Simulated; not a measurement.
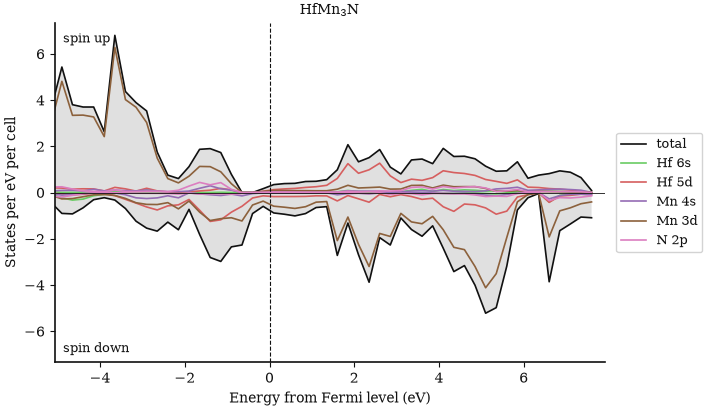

Density of states. Energies are counted from the Fermi level. The partial curves are projected on Löwdin-orthogonalised atomic shells. Spin-down states are drawn negative.

Input of the run:

```
crystal:
  lattice:
    - [3.944818, 0.0, 0.0]
    - [0.0, 3.944818, 0.0]
    - [0.0, 0.0, 3.944818]
  atoms:
    - { symbol: Hf, position: [0.0, 0.0, 0.0], spin: -0.88 }
    - { symbol: Mn, position: [0.0, 0.5, 0.5], spin: 3.04 }
    - { symbol: Mn, position: [0.5, 0.0, 0.5], spin: 3.04 }
    - { symbol: Mn, position: [0.5, 0.5, 0.0], spin: 3.04 }
    - { symbol: "N", position: [0.5, 0.5, 0.5] }
kpoints:
  mp_grid: { grid: [5, 5, 5], shift: [0, 0, 0] }
magnetization:
  spin_polarized: true
scf:
  occupations: { method: fermi_dirac }
hamiltonian:
  pseudopotentials: { kind: paw }
  xc: hse06
basis:
  ecutwfc: 420
  fft_grid_basis: typed
output:
  forces: true
  stress: true
  eigenvalues: true
  bader: true
  populations: true
  elf: true
  write_potential: true
  volumetric_format: npy
  dos:
    e_range: [-12, 8]
    de: 0.05
    projected: { site_lists: { Hf: [Hf], Mn: [Mn], "N": ["N"] } }
  write_density: true
```

Command:
```bash
dft run input.yaml --threads 2 --pin off --max-ram 5120MiB --backend cpu --events-out ev --progress --plain --runs-dir out
```

> Metal or insulator, and how many states lie at the Fermi level?

It is a metal. The density of states at the Fermi level is about 1 per eV and cell (mean within 0.25 eV), or 0.2 per atom.

> How spin-polarised are the states at the Fermi level?

At the Fermi level spin up gives about 0.26 and spin down about 0.74 states per eV, a polarisation (up − down)/(up + down) of about −0.5.

The structure was built from a prototype or by substitution, so it need not be a known phase. The cell is at 20 GPa in this functional. Spin-orbit coupling is left out, which matters for Hf.

The run behind this (5 atoms in its input) needed 2 min of wall time on 2 threads (processor not recorded). The program was a development build.
